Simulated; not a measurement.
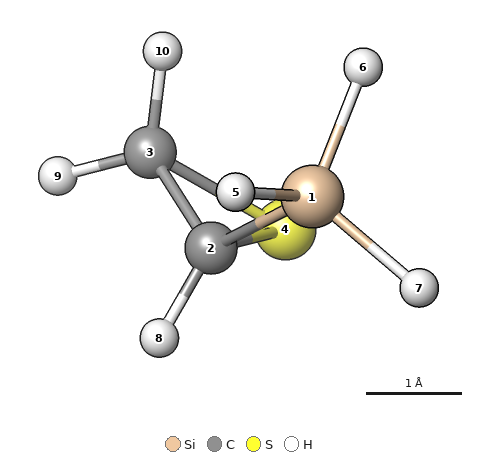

*The input geometry (ball-and-stick view, seen at a tilt; atoms are numbered from 1 in the order of the input).*

Nudged elastic band, with input and output: C$_{2}$H$_{6}$SSi

- system: C$_{2}$H$_{6}$SSi
- method: RKS PBE0/def2-SVP

It belongs to a series of runs on one base structure; here: band between the two ends. Figures and captions count atoms from 1; the log counts them from 0 in places.

### Input file
```yaml
crystal:
  periodic: [false, false, false]
  atoms:
    - { symbol: Si, position_ang: [-0.952477, 1.031517, 0.286744] }
    - { symbol: C, position_ang: [-0.000493, -0.333333, -0.591828] }
    - { symbol: C, position_ang: [1.23912, -0.895388, 0.005011] }
    - { symbol: S, position_ang: [-0.186907, -1.991493, 0.147581] }
    - { symbol: H, position_ang: [-0.538254, 2.377331, -0.225197] }
    - { symbol: H, position_ang: [-0.653258, 0.942241, 1.746338] }
    - { symbol: H, position_ang: [-2.416646, 0.863655, 0.052931] }
    - { symbol: H, position_ang: [-0.043207, -0.341173, -1.689033] }
    - { symbol: H, position_ang: [2.027773, -1.230803, -0.676758] }
    - { symbol: H, position_ang: [1.607548, -0.473654, 0.947211] }
basis:
  gaussian: { orbitals: def2-SVP }
hamiltonian:
  xc: pbe0
neb:
  order_check: false
  images: 5
  f_tol: 0.05
  max_iterations: 60
  final_atoms:
    - { symbol: Si, position_ang: [-0.96700325, 1.21847031, 0.44075836] }
    - { symbol: C, position_ang: [0.10183443, 0.08327719, -0.5360018] }
    - { symbol: C, position_ang: [1.29312543, -0.63250569, -0.12409412] }
    - { symbol: S, position_ang: [-0.20685476, -1.68276378, -0.33363258] }
    - { symbol: H, position_ang: [-0.4638761, 2.61477494, 0.24777448] }
    - { symbol: H, position_ang: [-1.03504233, 1.00593325, 1.9371493] }
    - { symbol: H, position_ang: [-2.36850689, 1.11728986, -0.07153399] }
    - { symbol: H, position_ang: [-0.01324018, -2.1903104, -1.59775502] }
    - { symbol: H, position_ang: [2.0607773, -0.9073355, -0.87118189] }
    - { symbol: H, position_ang: [1.68198535, -0.67793017, 0.91151726] }
  initial_path:
    images:
      - { positions_ang: [[-0.952477, 1.031517, 0.286744], [-0.000493, -0.333333, -0.591828], [1.23912, -0.895388, 0.005011], [-0.186907, -1.991493, 0.147581], [-0.538254, 2.377331, -0.225197], [-0.653258, 0.942241, 1.746338], [-2.416646, 0.863655, 0.052931], [-0.043207, -0.341173, -1.689033], [2.027773, -1.230803, -0.676758], [1.607548, -0.473654, 0.947211]] }
      - { positions_ang: [[-0.92600227, 1.03873716, 0.30312062], [0.02299076, -0.27394188, -0.60909798], [1.24682164, -0.84848696, -0.00742463], [-0.12308393, -1.92724474, 0.04050279], [-0.48058588, 2.40249384, -0.1292774], [-0.71704338, 0.9150862, 1.76046544], [-2.38268809, 0.94239597, 0.00294821], [-0.21638118, -0.66394221, -1.67768828], [2.06420057, -1.14697721, -0.65468063], [1.59497076, -0.48922018, 0.97413187]] }
      - { positions_ang: [[-0.89952753, 1.04595732, 0.31949724], [0.04647451, -0.21455075, -0.62636796], [1.25452329, -0.80158592, -0.01986026], [-0.05926086, -1.86299647, -0.06657542], [-0.42291775, 2.42765668, -0.0333578], [-0.78082877, 0.8879314, 1.77459288], [-2.34873017, 1.02113695, -0.04703458], [-0.38955537, -0.98671143, -1.66634357], [2.10062813, -1.06315141, -0.63260325], [1.58239352, -0.50478637, 1.00105274]] }
      - { positions_ang: [[-0.8730528, 1.05317748, 0.33587386], [0.06995827, -0.15515963, -0.64363794], [1.26222493, -0.75468488, -0.03229589], [0.0045622, -1.79874821, -0.17365364], [-0.36524963, 2.45281952, 0.06256179], [-0.84461415, 0.8607766, 1.78872032], [-2.31477226, 1.09987792, -0.09701737], [-0.56272955, -1.30948064, -1.65499885], [2.1370557, -0.97932562, -0.61052588], [1.56981629, -0.52035255, 1.02797361]] }
      - { positions_ang: [[-0.90436962, 1.10827509, 0.37083536], [0.08058366, -0.07568069, -0.60775923], [1.2725251, -0.71395848, -0.0628953], [-0.06591012, -1.76008673, -0.22697995], [-0.39812512, 2.50680466, 0.12429936], [-0.90809021, 0.90916215, 1.83819664], [-2.3326838, 1.1056819, -0.08852291], [-0.37956643, -1.60309056, -1.63591757], [2.11162957, -0.95532891, -0.69741121], [1.60720597, -0.57287842, 0.98915482]] }
      - { positions_ang: [[-0.93568643, 1.1633727, 0.40579686], [0.09120905, 0.00379825, -0.57188051], [1.28282526, -0.67323208, -0.09349471], [-0.13638244, -1.72142525, -0.28030627], [-0.43100061, 2.5607898, 0.18603692], [-0.97156627, 0.9575477, 1.88767297], [-2.35059535, 1.11148588, -0.08002845], [-0.19640331, -1.89670048, -1.6168363], [2.08620343, -0.93133221, -0.78429655], [1.64459566, -0.6254043, 0.95033604]] }
      - { positions_ang: [[-0.96700325, 1.21847031, 0.44075836], [0.10183443, 0.08327719, -0.5360018], [1.29312543, -0.63250569, -0.12409412], [-0.20685476, -1.68276378, -0.33363258], [-0.4638761, 2.61477494, 0.24777448], [-1.03504233, 1.00593325, 1.9371493], [-2.36850689, 1.11728986, -0.07153399], [-0.01324018, -2.1903104, -1.59775502], [2.0607773, -0.9073355, -0.87118189], [1.68198535, -0.67793017, 0.91151726]] }
```

Hardware: 2 threads of Intel Xeon @ 2.90GHz (Ice Lake), 16 GiB of memory available, shared host.

Launched with:
```bash
dft run input.yaml --threads 2 --pin off --max-ram 3072MiB --backend cpu --events-out ev --progress --plain --runs-dir out
```

### The program's output
```
Engine: dft, x86_64-unknown-linux-gnu
Functional definition: PBE0
  parameter a = 0.25
  parameter kappa = 0.804
  parameter beta = 0.06672455060314922
  exchange = (1 - a)*pbe_x(kappa = kappa, mu = beta*pi^2/3) + a*exact_x
  correlation = pbe_c(beta = beta)
1008 factors; integrals over basis functions are off by at most 3.8e-4 eV
mean field evaluation 1: about -20863.0189 eV, gradient 3.9e1 eV
mean field evaluation 2: about -20858.2132 eV, gradient 5.7e1 eV
mean field evaluation 4: about -20866.8369 eV, gradient 1.6e0 eV
mean field evaluation 8: about -20866.8601 eV, gradient 1.1e-1 eV
mean field evaluation 16: about -20866.8602 eV, gradient 2.3e-5 eV
mean field -20866.86016475 eV, -766.8429669889 hartree, gradient 2.3e-5 eV, S^2 0.000000; 0 other end points of the search recorded, 0 dependent functions left out
the calculation of the forces begins
reference -20866.86019043 eV, -766.8429679325 hartree; 24, 24 occupied and 70, 70 virtual orbitals, 1008 factors
1010 factors; integrals over basis functions are off by at most 8.8e-4 eV
mean field evaluation 32: about -20864.1305 eV, gradient 3.3e-5 eV
mean field -20864.13045285 eV, -766.7426519267 hartree, gradient 3.3e-5 eV, S^2 0.000000; 0 other end points of the search recorded, 0 dependent functions left out
[... from here on the field's lines of each further geometry are left out, up to the last ...]
NEB iter   1: max|band force component| = 8.351e0 eV/Å  barrier→ = 4.7296 eV  barrier← = 1.9999 eV  Δτ_max = 0.2000 Å  (189 SCF iters)
NEB iter   2: max|band force component| = 4.148e0 eV/Å  barrier→ = 3.5903 eV  barrier← = 0.8606 eV  Δτ_max = 0.2000 Å  (151 SCF iters)
NEB iter   3: max|band force component| = 3.550e0 eV/Å  barrier→ = 3.3418 eV  barrier← = 0.6120 eV  Δτ_max = 0.0798 Å  (147 SCF iters)
NEB iter   4: max|band force component| = 1.170e0 eV/Å  barrier→ = 3.2168 eV  barrier← = 0.4871 eV  Δτ_max = 0.0565 Å  (148 SCF iters)
NEB iter   5: max|band force component| = 4.183e-1 eV/Å  barrier→ = 3.1564 eV  barrier← = 0.4267 eV  CI = image 4  Δτ_max = 0.0716 Å  (152 SCF iters)
NEB iter   6: max|band force component| = 2.458e-1 eV/Å  barrier→ = 3.1737 eV  barrier← = 0.4440 eV  CI = image 4  Δτ_max = 0.0399 Å  (146 SCF iters)
NEB iter   7: max|band force component| = 1.817e-1 eV/Å  barrier→ = 3.1686 eV  barrier← = 0.4389 eV  CI = image 4  Δτ_max = 0.0349 Å  (141 SCF iters)
NEB iter   8: max|band force component| = 6.356e-2 eV/Å  barrier→ = 3.1654 eV  barrier← = 0.4357 eV  CI = image 4  Δτ_max = 0.0424 Å  (144 SCF iters)
NEB iter   9: max|band force component| = 7.551e-2 eV/Å  barrier→ = 3.1651 eV  barrier← = 0.4354 eV  CI = image 4  Δτ_max = 0.0092 Å  (148 SCF iters)
the calculation of the forces begins
reference -20863.93483341 eV, -766.7354630448 hartree; 24, 24 occupied and 70, 70 virtual orbitals, 1010 factors
1010 factors; integrals over basis functions are off by at most 9.6e-4 eV
mean field evaluation 512: about -20863.6956 eV, gradient 5.1e-5 eV
mean field -20863.69564367 eV, -766.7266729839 hartree, gradient 2.2e-5 eV, S^2 0.000000; 1 other end points of the search recorded, 0 dependent functions left out
the calculation of the forces begins
reference -20863.69566929 eV, -766.7266739256 hartree; 24, 24 occupied and 70, 70 virtual orbitals, 1010 factors
NEB iter  10: max|band force component| = 2.880e-2 eV/Å  barrier→ = 3.1645 eV  barrier← = 0.4348 eV  CI = image 4  Δτ_max = 0.0000 Å  (261 SCF iters)
```

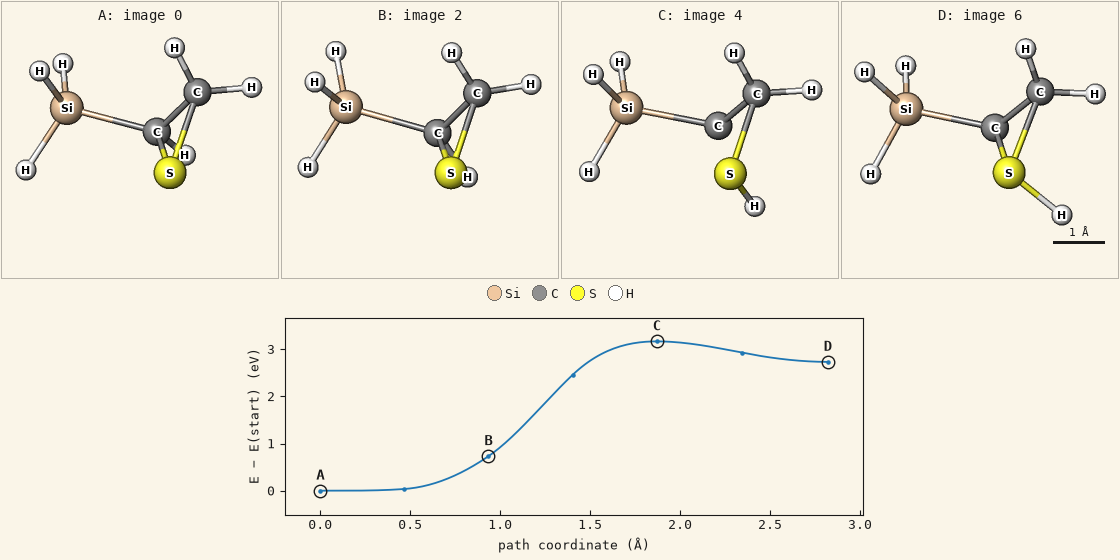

*Images of the last band (counted from 0; ball-and-stick, seen at a tilt) above the energy along the path; the line is a cubic interpolation that uses the forces.*

The highest image is number 4, 3.165 eV above the start and 0.435 eV above the end (the climbing image); the end lies 2.730 eV above the start. The path is 2.82 Å long. The band converged in 10 iterations.

```
Total energy: -20863.69566929 eV, -766.7266739256 hartree
Atom 0 at    -0.907334     1.157890     0.355021 Å, force    -0.004593    -0.028106     0.007550 eV/Å
Atom 1 at     0.197186     0.095694    -0.708194 Å, force    -0.003156    -0.017224     0.006207 eV/Å
Atom 2 at     1.259162    -0.693810    -0.107400 Å, force     0.003208     0.004510    -0.009454 eV/Å
Atom 3 at    -0.144300    -1.881168    -0.174374 Å, force    -0.006982     0.015343    -0.001461 eV/Å
Atom 4 at    -0.463885     2.575664     0.160073 Å, force    -0.000908     0.000990    -0.000648 eV/Å
Atom 5 at    -0.859639     0.845949     1.830800 Å, force     0.006130     0.007496     0.000392 eV/Å
Atom 6 at    -2.324581     1.032539    -0.097677 Å, force    -0.003297     0.013425    -0.006215 eV/Å
Atom 7 at    -0.305409    -1.547927    -1.501692 Å, force     0.006022     0.001025    -0.000348 eV/Å
Atom 8 at     2.104766    -1.046100    -0.716431 Å, force     0.001818     0.002508     0.001652 eV/Å
Atom 9 at     1.527233    -0.589831     0.962873 Å, force     0.001759     0.000033     0.002325 eV/Å
Dipole moment:     0.239280    -0.401963     0.092609 e Å
this run last wrote the band of iteration 10 to [file]
```

### The last band as extended XYZ (Å, eV, eV/Å)
```
10
Properties=species:S:1:pos:R:3:forces:R:3 image=0 energy=-20866.86016
Si   -0.9525    1.0315    0.2867   -0.0023  -0.0074   0.0039
C    -0.0005   -0.3333   -0.5918    0.0023   0.0175  -0.0106
C     1.2391   -0.8954    0.0050   -0.0103   0.0104  -0.0029
S    -0.1869   -1.9915    0.1476    0.0040  -0.0036   0.0024
H    -0.5383    2.3773   -0.2252   -0.0027  -0.0081   0.0014
H    -0.6533    0.9422    1.7463    0.0065   0.0015  -0.0017
H    -2.4166    0.8637    0.0529   -0.0032   0.0033  -0.0032
H    -0.0432   -0.3412   -1.6890   -0.0020  -0.0001   0.0024
H     2.0278   -1.2308   -0.6768    0.0047  -0.0135  -0.0015
H     1.6075   -0.4737    0.9472    0.0029  -0.0001   0.0098
10
Properties=species:S:1:pos:R:3:forces:R:3 image=1 energy=-20866.82426
Si   -0.9507    1.0337    0.2826   -0.0338  -0.0650   0.0168
C    -0.0364   -0.3760   -0.5828   -0.0438  -0.0772   0.0645
C     1.2584   -0.8543   -0.0335   -0.0057  -0.0330   0.0404
S    -0.1023   -2.0053    0.2474   -0.0023   0.0002   0.0761
H    -0.4026    2.3885   -0.0575    0.0319  -0.0999  -0.1007
H    -0.7968    0.8282    1.7526    0.0113  -0.0096  -0.0005
H    -2.3934    1.0081   -0.0945   -0.0309  -0.0176   0.0062
H    -0.1710   -0.5228   -1.6605    0.0631   0.2970  -0.0764
H     2.0424   -1.1691   -0.7314   -0.0488  -0.0582  -0.0028
H     1.6355   -0.3822    0.8806    0.0592   0.0633  -0.0236
10
Properties=species:S:1:pos:R:3:forces:R:3 image=2 energy=-20866.12937
Si   -0.9233    1.0930    0.2785   -0.0807  -0.2397  -0.1462
C     0.0177   -0.2853   -0.6618   -0.5018  -1.0059   0.4556
C     1.2650   -0.8187   -0.0800    0.0362  -0.3805   0.1231
S    -0.1009   -1.9890    0.1394    0.1173  -0.2160   0.9277
H    -0.4344    2.5034    0.0700    0.0917  -0.2793  -0.2225
H    -0.8087    0.8347    1.7543    0.1112  -0.1249  -0.2069
H    -2.3574    1.0369   -0.1062   -0.1182   0.0151  -0.0479
H    -0.2385   -0.8639   -1.5745    0.2099   1.9852  -0.6646
H     2.1003   -1.0996   -0.7286   -0.0254  -0.1440  -0.0530
H     1.5634   -0.4627    0.9118    0.1599   0.3900  -0.1653
10
Properties=species:S:1:pos:R:3:forces:R:3 image=3 energy=-20864.40579
Si   -0.9066    1.1333    0.3105   -0.0534  -0.2798  -0.2998
C     0.1081   -0.1096   -0.7406   -0.7354  -1.6077  -0.2425
C     1.2570   -0.7598   -0.0992    0.0361  -0.4696   0.0135
S    -0.1316   -1.9486   -0.0404    0.1978  -0.5339   1.0092
H    -0.4377    2.5524    0.1299    0.0662  -0.2213  -0.1391
H    -0.8367    0.8437    1.7924    0.1464  -0.1287  -0.2681
H    -2.3309    1.0500   -0.1073   -0.1087   0.0313  -0.0352
H    -0.2682   -1.1869   -1.4757    0.3862   2.9315   0.1293
H     2.1048   -1.0790   -0.7135    0.0559  -0.1154  -0.0157
H     1.5250   -0.5466    0.9469    0.0088   0.3936  -0.1517
10
Properties=species:S:1:pos:R:3:forces:R:3 image=4 energy=-20863.69564
Si   -0.9073    1.1579    0.3550   -0.0046  -0.0281   0.0076
C     0.1972    0.0957   -0.7082   -0.0032  -0.0172   0.0062
C     1.2592   -0.6938   -0.1074    0.0032   0.0045  -0.0095
S    -0.1443   -1.8812   -0.1744   -0.0070   0.0153  -0.0015
H    -0.4639    2.5757    0.1601   -0.0009   0.0010  -0.0006
H    -0.8596    0.8459    1.8308    0.0061   0.0075   0.0004
H    -2.3246    1.0325   -0.0977   -0.0033   0.0134  -0.0062
H    -0.3054   -1.5479   -1.5017    0.0060   0.0010  -0.0003
H     2.1048   -1.0461   -0.7164    0.0018   0.0025   0.0017
H     1.5272   -0.5898    0.9629    0.0018   0.0000   0.0023
10
Properties=species:S:1:pos:R:3:forces:R:3 image=5 energy=-20863.93481
Si   -0.9183    1.1919    0.3957   -0.0030   0.0507   0.0702
C     0.1719    0.1195   -0.6270   -0.0351   0.0259   0.1473
C     1.2850   -0.6416   -0.1017    0.0293   0.0791   0.0149
S    -0.2129   -1.7066   -0.2740   -0.1618   0.3203  -0.1791
H    -0.4960    2.6102    0.1943   -0.0125   0.0756   0.0602
H    -0.8953    0.8898    1.8765   -0.0549   0.1038   0.0823
H    -2.3299    1.0229   -0.0719    0.0114   0.0391   0.0265
H    -0.2071   -1.9135   -1.6019    0.1594  -0.6470  -0.1871
H     2.0974   -1.0073   -0.7527   -0.0261   0.0297  -0.0502
H     1.5884   -0.6165    0.9657    0.0933  -0.0772   0.0150
10
Properties=species:S:1:pos:R:3:forces:R:3 image=6 energy=-20864.13045
Si   -0.9670    1.2185    0.4408    0.0068   0.0167   0.0088
C     0.1018    0.0833   -0.5360   -0.0126  -0.0036   0.0101
C     1.2931   -0.6325   -0.1241   -0.0162  -0.0186   0.0091
S    -0.2069   -1.6828   -0.3336    0.0196   0.0150   0.0022
H    -0.4639    2.6148    0.2478    0.0019  -0.0034  -0.0086
H    -1.0350    1.0059    1.9371   -0.0006  -0.0066  -0.0026
H    -2.3685    1.1173   -0.0715    0.0049  -0.0035  -0.0032
H    -0.0132   -2.1903   -1.5978   -0.0064  -0.0123  -0.0130
H     2.0608   -0.9073   -0.8712    0.0019   0.0134  -0.0001
H     1.6820   -0.6779    0.9115    0.0009   0.0030  -0.0027
```

### Key numbers

| quantity | value |
| --- | --- |
| outcome | converged |
| highest image above the start | 3.164 eV |
| highest image above the end | 0.435 eV |
| wall time | 100 s (CPU time 3.2 min) |
| peak memory | 0.21 GiB |

Whether the highest image is a saddle point, and of what order, was not checked.
